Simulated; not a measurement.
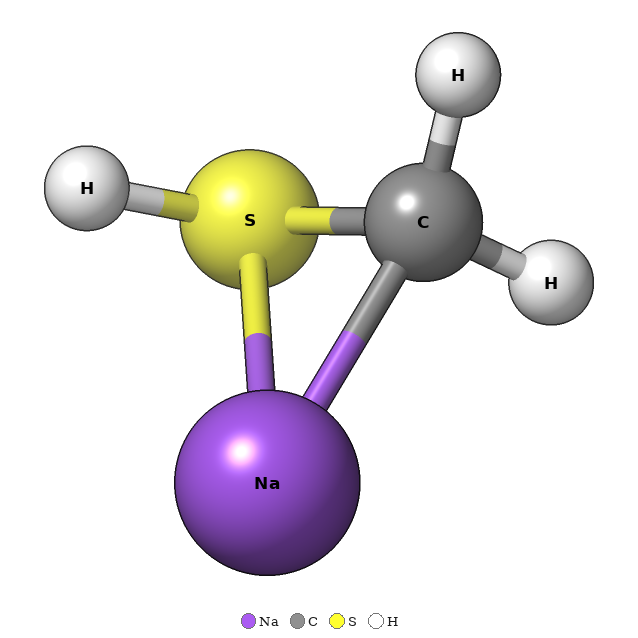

Computed geometry: PBE0-D4/def2-TZVP optimisation. No frequency run is at hand to confirm it as a minimum. Method: RKS PBE0-D4/def2-TZVPP.

Estimate the HOMO–LUMO gap.

2.97 eV.

What is the HOMO energy (Kohn–Sham orbital)?

−4.39 eV.

The PBE0-D4/def2-TZVPP run behind this (6 atoms in its input) took 2.4 s of wall time on 2 threads of Arm Neoverse V1. The host was shared, and the program was a development build.
